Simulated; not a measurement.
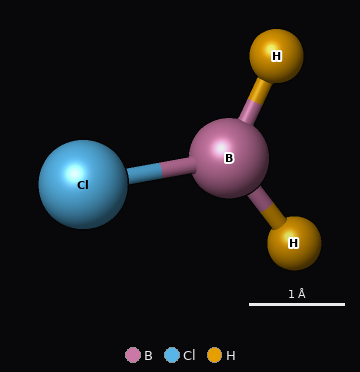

The structure as given in the input (ball-and-stick view, seen at a tilt). Bond lengths as drawn: B–Cl 1.71 Å and B–H 1.19 to 1.23 Å.

## BH2Cl: molecular dynamics (part 1 of 3)

BH2Cl, computed with RKS B3LYP-D4/def2-SVP.

It belongs to a series of runs on one base structure; here: dynamics from the last frame of an earlier run.

The input
```yaml
crystal:
  periodic: [false, false, false]
  atoms:
    - { symbol: B, position_ang: [0.00385, -0.012556, 0.045145] }
    - { symbol: Cl, position_ang: [-0.000926, 0.000189, 1.753247] }
    - { symbol: H, position_ang: [1.028097, 0.101197, -0.621509] }
    - { symbol: H, position_ang: [-1.036831, 0.026799, -0.535229] }
basis:
  gaussian: { orbitals: def2-SVP }
hamiltonian:
  xc: b3lyp
  dispersion: d4
md:
  timestep: 0.5
  n_steps: 150
  ensemble: nve
  temperature: 700.0
  initial_velocities: maxwell_boltzmann
  seed: 627025
```

Launched with:
```bash
dft run input.yaml --threads 1 --pin off --max-ram 2048MiB --backend cpu --events-out ev --progress --plain --runs-dir out
```

Log
```
Engine: dft, x86_64-unknown-linux-gnu
Functional definition: B3LYP
  parameter a0 = 0.2
  parameter ax = 0.72
  parameter ac = 0.81
  exchange = (1 - a0 - ax)*slater_x + ax*b88_x + a0*exact_x
  correlation = (1 - ac)*vwn_rpa_c + ac*lyp_c
441 factors; integrals over basis functions are off by at most 4.0e-4 eV
mean field evaluation 1: about -13227.2407 eV, gradient 1.4e1 eV
mean field evaluation 2: about -13227.3391 eV, gradient 1.4e1 eV
mean field evaluation 4: about -13227.9554 eV, gradient 3.6e-1 eV
mean field evaluation 8: about -13227.9543 eV, gradient 8.5e-3 eV
mean field -13227.95434282 eV, -486.1183558691 hartree, gradient 7.5e-6 eV, S^2 0.000000; 0 other end points of the search recorded, 0 dependent functions left out
the calculation of the forces begins
reference -13227.95452019 eV, -486.1183623875 hartree; 12, 12 occupied and 30, 30 virtual orbitals, 441 factors
md step     0: t =     0.00 fs  T =   700.0 K  F+E_penalty+E_count = -13228.02020483 eV  E_kin = 0.180964 eV  conserved = -13227.83924083 eV  (22 SCF iters)
these checks for a lower state are left out or cut short: starts, cluster_reference, orbital_swaps, neighbouring_geometries, increment
441 factors; integrals over basis functions are off by at most 4.0e-4 eV
mean field evaluation 16: about -13227.9648 eV, gradient 2.1e-3 eV
mean field -13227.96351204 eV, -486.1186928318 hartree, gradient 1.2e-5 eV, S^2 0.000000; 0 other end points of the search recorded, 0 dependent functions left out
the calculation of the forces begins
reference -13227.96368880 eV, -486.1186993276 hartree; 12, 12 occupied and 30, 30 virtual orbitals, 441 factors
md step     1: t =     0.50 fs  T =   734.3 K  F+E_penalty+E_count = -13228.02934677 eV  E_kin = 0.189844 eV  conserved = -13227.83950301 eV  (24 SCF iters, 3 dispersion substeps)
[... from here on the SCF iterations and repeated set-up lines of each step are left out, up to the last step ...]
md step     2: t =     1.00 fs  T =   708.9 K  F+E_penalty+E_count = -13228.02279817 eV  E_kin = 0.183267 eV  conserved = -13227.83953131 eV  (24 SCF iters, 3 dispersion substeps)
md step     3: t =     1.50 fs  T =   625.0 K  F+E_penalty+E_count = -13228.00081241 eV  E_kin = 0.161575 eV  conserved = -13227.83923722 eV  (24 SCF iters, 3 dispersion substeps)
md step     4: t =     2.00 fs  T =   502.8 K  F+E_penalty+E_count = -13227.96862832 eV  E_kin = 0.129991 eV  conserved = -13227.83863765 eV  (24 SCF iters, 3 dispersion substeps)
md step     5: t =     2.50 fs  T =   379.4 K  F+E_penalty+E_count = -13227.93600748 eV  E_kin = 0.098094 eV  conserved = -13227.83791352 eV  (24 SCF iters, 3 dispersion substeps)
md step     6: t =     3.00 fs  T =   297.7 K  F+E_penalty+E_count = -13227.91434055 eV  E_kin = 0.076968 eV  conserved = -13227.83737228 eV  (24 SCF iters, 3 dispersion substeps)
md step     7: t =     3.50 fs  T =   289.0 K  F+E_penalty+E_count = -13227.91199004 eV  E_kin = 0.074705 eV  conserved = -13227.83728506 eV  (20 SCF iters, 3 dispersion substeps)
md step     8: t =     4.00 fs  T =   358.1 K  F+E_penalty+E_count = -13227.93028619 eV  E_kin = 0.092585 eV  conserved = -13227.83770101 eV  (24 SCF iters, 3 dispersion substeps)
md step     9: t =     4.50 fs  T =   481.2 K  F+E_penalty+E_count = -13227.96281324 eV  E_kin = 0.124403 eV  conserved = -13227.83841034 eV  (23 SCF iters, 3 dispersion substeps)
md step    10: t =     5.00 fs  T =   616.6 K  F+E_penalty+E_count = -13227.99849814 eV  E_kin = 0.159404 eV  conserved = -13227.83909419 eV  (24 SCF iters, 3 dispersion substeps)
md step    11: t =     5.50 fs  T =   722.9 K  F+E_penalty+E_count = -13228.02638652 eV  E_kin = 0.186871 eV  conserved = -13227.83951518 eV  (24 SCF iters, 3 dispersion substeps)
md step    12: t =     6.00 fs  T =   772.6 K  F+E_penalty+E_count = -13228.03933873 eV  E_kin = 0.199737 eV  conserved = -13227.83960181 eV  (24 SCF iters, 3 dispersion substeps)
md step    13: t =     6.50 fs  T =   757.8 K  F+E_penalty+E_count = -13228.03531355 eV  E_kin = 0.195899 eV  conserved = -13227.83941409 eV  (24 SCF iters, 3 dispersion substeps)
md step    14: t =     7.00 fs  T =   686.8 K  F+E_penalty+E_count = -13228.01662885 eV  E_kin = 0.177564 eV  conserved = -13227.83906532 eV  (24 SCF iters, 3 dispersion substeps)
md step    15: t =     7.50 fs  T =   578.8 K  F+E_penalty+E_count = -13227.98830705 eV  E_kin = 0.149644 eV  conserved = -13227.83866338 eV  (24 SCF iters, 3 dispersion substeps)
md step    16: t =     8.00 fs  T =   456.9 K  F+E_penalty+E_count = -13227.95640638 eV  E_kin = 0.118120 eV  conserved = -13227.83828603 eV  (23 SCF iters, 3 dispersion substeps)
md step    17: t =     8.50 fs  T =   343.4 K  F+E_penalty+E_count = -13227.92675085 eV  E_kin = 0.088770 eV  conserved = -13227.83798110 eV  (23 SCF iters, 3 dispersion substeps)
md step    18: t =     9.00 fs  T =   256.6 K  F+E_penalty+E_count = -13227.90410934 eV  E_kin = 0.066335 eV  conserved = -13227.83777475 eV  (23 SCF iters, 3 dispersion substeps)
md step    19: t =     9.50 fs  T =   209.1 K  F+E_penalty+E_count = -13227.89173054 eV  E_kin = 0.054051 eV  conserved = -13227.83767930 eV  (20 SCF iters, 3 dispersion substeps)
md step    20: t =    10.00 fs  T =   206.6 K  F+E_penalty+E_count = -13227.89112080 eV  E_kin = 0.053422 eV  conserved = -13227.83769881 eV  (20 SCF iters, 3 dispersion substeps)
md step    21: t =    10.50 fs  T =   248.1 K  F+E_penalty+E_count = -13227.90197248 eV  E_kin = 0.064141 eV  conserved = -13227.83783171 eV  (20 SCF iters, 3 dispersion substeps)
md step    22: t =    11.00 fs  T =   325.4 K  F+E_penalty+E_count = -13227.92219084 eV  E_kin = 0.084120 eV  conserved = -13227.83807110 eV  (20 SCF iters, 3 dispersion substeps)
md step    23: t =    11.50 fs  T =   424.0 K  F+E_penalty+E_count = -13227.94801933 eV  E_kin = 0.109618 eV  conserved = -13227.83840182 eV  (23 SCF iters, 3 dispersion substeps)
md step    24: t =    12.00 fs  T =   524.2 K  F+E_penalty+E_count = -13227.97432165 eV  E_kin = 0.135528 eV  conserved = -13227.83879321 eV  (24 SCF iters, 3 dispersion substeps)
md step    25: t =    12.50 fs  T =   603.2 K  F+E_penalty+E_count = -13227.99513224 eV  E_kin = 0.155943 eV  conserved = -13227.83918904 eV  (24 SCF iters, 3 dispersion substeps)
md step    26: t =    13.00 fs  T =   638.7 K  F+E_penalty+E_count = -13228.00461630 eV  E_kin = 0.165118 eV  conserved = -13227.83949781 eV  (24 SCF iters, 3 dispersion substeps)
md step    27: t =    13.50 fs  T =   614.8 K  F+E_penalty+E_count = -13227.99853763 eV  E_kin = 0.158939 eV  conserved = -13227.83959831 eV  (24 SCF iters, 3 dispersion substeps)
md step    28: t =    14.00 fs  T =   528.8 K  F+E_penalty+E_count = -13227.97609640 eV  E_kin = 0.136718 eV  conserved = -13227.83937850 eV  (24 SCF iters, 3 dispersion substeps)
md step    29: t =    14.50 fs  T =   397.3 K  F+E_penalty+E_count = -13227.94151013 eV  E_kin = 0.102698 eV  conserved = -13227.83881236 eV  (24 SCF iters, 3 dispersion substeps)
md step    30: t =    15.00 fs  T =   255.8 K  F+E_penalty+E_count = -13227.90418375 eV  E_kin = 0.066142 eV  conserved = -13227.83804215 eV  (24 SCF iters, 3 dispersion substeps)
md step    31: t =    15.50 fs  T =   150.7 K  F+E_penalty+E_count = -13227.87634638 eV  E_kin = 0.038968 eV  conserved = -13227.83737863 eV  (24 SCF iters, 3 dispersion substeps)
md step    32: t =    16.00 fs  T =   120.5 K  F+E_penalty+E_count = -13227.86829726 eV  E_kin = 0.031144 eV  conserved = -13227.83715286 eV  (20 SCF iters, 3 dispersion substeps)
md step    33: t =    16.50 fs  T =   178.0 K  F+E_penalty+E_count = -13227.88349861 eV  E_kin = 0.046006 eV  conserved = -13227.83749306 eV  (19 SCF iters, 3 dispersion substeps)
md step    34: t =    17.00 fs  T =   303.6 K  F+E_penalty+E_count = -13227.91670678 eV  E_kin = 0.078482 eV  conserved = -13227.83822490 eV  (24 SCF iters, 3 dispersion substeps)
md step    35: t =    17.50 fs  T =   454.7 K  F+E_penalty+E_count = -13227.95653620 eV  E_kin = 0.117537 eV  conserved = -13227.83899886 eV  (24 SCF iters, 3 dispersion substeps)
md step    36: t =    18.00 fs  T =   584.7 K  F+E_penalty+E_count = -13227.99066820 eV  E_kin = 0.151153 eV  conserved = -13227.83951520 eV  (24 SCF iters, 3 dispersion substeps)
md step    37: t =    18.50 fs  T =   660.7 K  F+E_penalty+E_count = -13228.01046452 eV  E_kin = 0.170809 eV  conserved = -13227.83965586 eV  (24 SCF iters, 3 dispersion substeps)
md step    38: t =    19.00 fs  T =   671.1 K  F+E_penalty+E_count = -13228.01296891 eV  E_kin = 0.173499 eV  conserved = -13227.83947008 eV  (24 SCF iters, 3 dispersion substeps)
md step    39: t =    19.50 fs  T =   623.8 K  F+E_penalty+E_count = -13228.00036425 eV  E_kin = 0.161275 eV  conserved = -13227.83908903 eV  (23 SCF iters, 3 dispersion substeps)
md step    40: t =    20.00 fs  T =   539.3 K  F+E_penalty+E_count = -13227.97807643 eV  E_kin = 0.139428 eV  conserved = -13227.83864893 eV  (24 SCF iters, 3 dispersion substeps)
md step    41: t =    20.50 fs  T =   442.6 K  F+E_penalty+E_count = -13227.95268092 eV  E_kin = 0.114428 eV  conserved = -13227.83825293 eV  (24 SCF iters, 3 dispersion substeps)
md step    42: t =    21.00 fs  T =   357.0 K  F+E_penalty+E_count = -13227.93025033 eV  E_kin = 0.092290 eV  conserved = -13227.83796075 eV  (24 SCF iters, 3 dispersion substeps)
md step    43: t =    21.50 fs  T =   300.0 K  F+E_penalty+E_count = -13227.91534283 eV  E_kin = 0.077548 eV  conserved = -13227.83779459 eV  (20 SCF iters, 3 dispersion substeps)
md step    44: t =    22.00 fs  T =   281.7 K  F+E_penalty+E_count = -13227.91058342 eV  E_kin = 0.072833 eV  conserved = -13227.83775057 eV  (20 SCF iters, 3 dispersion substeps)
md step    45: t =    22.50 fs  T =   305.1 K  F+E_penalty+E_count = -13227.91668196 eV  E_kin = 0.078871 eV  conserved = -13227.83781096 eV  (20 SCF iters, 3 dispersion substeps)
md step    46: t =    23.00 fs  T =   366.4 K  F+E_penalty+E_count = -13227.93268924 eV  E_kin = 0.094733 eV  conserved = -13227.83795595 eV  (20 SCF iters, 3 dispersion substeps)
md step    47: t =    23.50 fs  T =   457.0 K  F+E_penalty+E_count = -13227.95630457 eV  E_kin = 0.118134 eV  conserved = -13227.83817019 eV  (24 SCF iters, 3 dispersion substeps)
md step    48: t =    24.00 fs  T =   563.5 K  F+E_penalty+E_count = -13227.98413071 eV  E_kin = 0.145689 eV  conserved = -13227.83844210 eV  (24 SCF iters, 3 dispersion substeps)
md step    49: t =    24.50 fs  T =   669.7 K  F+E_penalty+E_count = -13228.01189078 eV  E_kin = 0.173134 eV  conserved = -13227.83875658 eV  (24 SCF iters, 3 dispersion substeps)
md step    50: t =    25.00 fs  T =   756.8 K  F+E_penalty+E_count = -13228.03472728 eV  E_kin = 0.195645 eV  conserved = -13227.83908212 eV  (24 SCF iters, 3 dispersion substeps)
md step    51: t =    25.50 fs  T =   806.2 K  F+E_penalty+E_count = -13228.04776660 eV  E_kin = 0.208408 eV  conserved = -13227.83935817 eV  (24 SCF iters, 3 dispersion substeps)
md step    52: t =    26.00 fs  T =   803.1 K  F+E_penalty+E_count = -13228.04710949 eV  E_kin = 0.207616 eV  conserved = -13227.83949337 eV  (24 SCF iters, 3 dispersion substeps)
md step    53: t =    26.50 fs  T =   742.1 K  F+E_penalty+E_count = -13228.03123523 eV  E_kin = 0.191847 eV  conserved = -13227.83938822 eV  (24 SCF iters, 3 dispersion substeps)
md step    54: t =    27.00 fs  T =   632.2 K  F+E_penalty+E_count = -13228.00243672 eV  E_kin = 0.163445 eV  conserved = -13227.83899148 eV  (24 SCF iters, 3 dispersion substeps)
md step    55: t =    27.50 fs  T =   499.2 K  F+E_penalty+E_count = -13227.96743347 eV  E_kin = 0.129061 eV  conserved = -13227.83837214 eV  (24 SCF iters, 3 dispersion substeps)
md step    56: t =    28.00 fs  T =   380.6 K  F+E_penalty+E_count = -13227.93614231 eV  E_kin = 0.098393 eV  conserved = -13227.83774887 eV  (24 SCF iters, 3 dispersion substeps)
md step    57: t =    28.50 fs  T =   312.8 K  F+E_penalty+E_count = -13227.91828036 eV  E_kin = 0.080871 eV  conserved = -13227.83740976 eV  (24 SCF iters, 3 dispersion substeps)
md step    58: t =    29.00 fs  T =   315.4 K  F+E_penalty+E_count = -13227.91906215 eV  E_kin = 0.081525 eV  conserved = -13227.83753678 eV  (20 SCF iters, 3 dispersion substeps)
md step    59: t =    29.50 fs  T =   380.9 K  F+E_penalty+E_count = -13227.93653102 eV  E_kin = 0.098459 eV  conserved = -13227.83807219 eV  (23 SCF iters, 3 dispersion substeps)
md step    60: t =    30.00 fs  T =   478.4 K  F+E_penalty+E_count = -13227.96242053 eV  E_kin = 0.123666 eV  conserved = -13227.83875419 eV  (24 SCF iters, 3 dispersion substeps)
md step    61: t =    30.50 fs  T =   567.6 K  F+E_penalty+E_count = -13227.98603556 eV  E_kin = 0.146746 eV  conserved = -13227.83928953 eV  (24 SCF iters, 3 dispersion substeps)
md step    62: t =    31.00 fs  T =   615.7 K  F+E_penalty+E_count = -13227.99869062 eV  E_kin = 0.159182 eV  conserved = -13227.83950816 eV  (24 SCF iters, 3 dispersion substeps)
md step    63: t =    31.50 fs  T =   607.4 K  F+E_penalty+E_count = -13227.99641632 eV  E_kin = 0.157014 eV  conserved = -13227.83940239 eV  (24 SCF iters, 3 dispersion substeps)
md step    64: t =    32.00 fs  T =   546.1 K  F+E_penalty+E_count = -13227.98025127 eV  E_kin = 0.141177 eV  conserved = -13227.83907409 eV  (24 SCF iters, 3 dispersion substeps)
md step    65: t =    32.50 fs  T =   449.3 K  F+E_penalty+E_count = -13227.95481307 eV  E_kin = 0.116154 eV  conserved = -13227.83865877 eV  (24 SCF iters, 3 dispersion substeps)
md step    66: t =    33.00 fs  T =   340.3 K  F+E_penalty+E_count = -13227.92625564 eV  E_kin = 0.087983 eV  conserved = -13227.83827268 eV  (24 SCF iters, 3 dispersion substeps)
md step    67: t =    33.50 fs  T =   241.6 K  F+E_penalty+E_count = -13227.90045374 eV  E_kin = 0.062467 eV  conserved = -13227.83798710 eV  (24 SCF iters, 3 dispersion substeps)
md step    68: t =    34.00 fs  T =   170.2 K  F+E_penalty+E_count = -13227.88183484 eV  E_kin = 0.044008 eV  conserved = -13227.83782698 eV  (19 SCF iters, 3 dispersion substeps)
md step    69: t =    34.50 fs  T =   135.9 K  F+E_penalty+E_count = -13227.87291989 eV  E_kin = 0.035137 eV  conserved = -13227.83778322 eV  (20 SCF iters, 3 dispersion substeps)
md step    70: t =    35.00 fs  T =   141.5 K  F+E_penalty+E_count = -13227.87440915 eV  E_kin = 0.036578 eV  conserved = -13227.83783085 eV  (20 SCF iters, 3 dispersion substeps)
md step    71: t =    35.50 fs  T =   184.1 K  F+E_penalty+E_count = -13227.88554127 eV  E_kin = 0.047596 eV  conserved = -13227.83794550 eV  (20 SCF iters, 3 dispersion substeps)
md step    72: t =    36.00 fs  T =   256.7 K  F+E_penalty+E_count = -13227.90446846 eV  E_kin = 0.066356 eV  conserved = -13227.83811247 eV  (24 SCF iters, 3 dispersion substeps)
md step    73: t =    36.50 fs  T =   348.8 K  F+E_penalty+E_count = -13227.92850430 eV  E_kin = 0.090178 eV  conserved = -13227.83832607 eV  (24 SCF iters, 3 dispersion substeps)
md step    74: t =    37.00 fs  T =   447.5 K  F+E_penalty+E_count = -13227.95425538 eV  E_kin = 0.115676 eV  conserved = -13227.83857970 eV  (24 SCF iters, 3 dispersion substeps)
md step    75: t =    37.50 fs  T =   537.4 K  F+E_penalty+E_count = -13227.97777810 eV  E_kin = 0.138925 eV  conserved = -13227.83885289 eV  (24 SCF iters, 3 dispersion substeps)
md step    76: t =    38.00 fs  T =   602.9 K  F+E_penalty+E_count = -13227.99495791 eV  E_kin = 0.155859 eV  conserved = -13227.83909904 eV  (24 SCF iters, 3 dispersion substeps)
md step    77: t =    38.50 fs  T =   630.7 K  F+E_penalty+E_count = -13228.00227767 eV  E_kin = 0.163036 eV  conserved = -13227.83924169 eV  (24 SCF iters, 3 dispersion substeps)
md step    78: t =    39.00 fs  T =   614.2 K  F+E_penalty+E_count = -13227.99798952 eV  E_kin = 0.158796 eV  conserved = -13227.83919381 eV  (24 SCF iters, 3 dispersion substeps)
md step    79: t =    39.50 fs  T =   558.9 K  F+E_penalty+E_count = -13227.98338143 eV  E_kin = 0.144478 eV  conserved = -13227.83890307 eV  (21 SCF iters, 3 dispersion substeps)
md step    80: t =    40.00 fs  T =   483.6 K  F+E_penalty+E_count = -13227.96343899 eV  E_kin = 0.125026 eV  conserved = -13227.83841336 eV  (24 SCF iters, 3 dispersion substeps)
md step    81: t =    40.50 fs  T =   418.2 K  F+E_penalty+E_count = -13227.94602263 eV  E_kin = 0.108126 eV  conserved = -13227.83789685 eV  (24 SCF iters, 3 dispersion substeps)
md step    82: t =    41.00 fs  T =   392.9 K  F+E_penalty+E_count = -13227.93917895 eV  E_kin = 0.101581 eV  conserved = -13227.83759793 eV  (24 SCF iters, 3 dispersion substeps)
md step    83: t =    41.50 fs  T =   424.7 K  F+E_penalty+E_count = -13227.94748315 eV  E_kin = 0.109792 eV  conserved = -13227.83769076 eV  (24 SCF iters, 3 dispersion substeps)
md step    84: t =    42.00 fs  T =   508.1 K  F+E_penalty+E_count = -13227.96949400 eV  E_kin = 0.131343 eV  conserved = -13227.83815135 eV  (24 SCF iters, 3 dispersion substeps)
md step    85: t =    42.50 fs  T =   616.5 K  F+E_penalty+E_count = -13227.99813533 eV  E_kin = 0.159373 eV  conserved = -13227.83876269 eV  (24 SCF iters, 3 dispersion substeps)
md step    86: t =    43.00 fs  T =   714.3 K  F+E_penalty+E_count = -13228.02391572 eV  E_kin = 0.184662 eV  conserved = -13227.83925350 eV  (24 SCF iters, 3 dispersion substeps)
md step    87: t =    43.50 fs  T =   771.9 K  F+E_penalty+E_count = -13228.03900449 eV  E_kin = 0.199555 eV  conserved = -13227.83944903 eV  (24 SCF iters, 3 dispersion substeps)
```

Time and hardware: the B3LYP-D4/def2-SVP dynamics run behind this (4 atoms in its input) needed 50 s of wall time on one thread of AMD EPYC 9R45 (Zen 5), with a peak memory of 0.097 GiB. The host was shared with other jobs. The program was a development build.
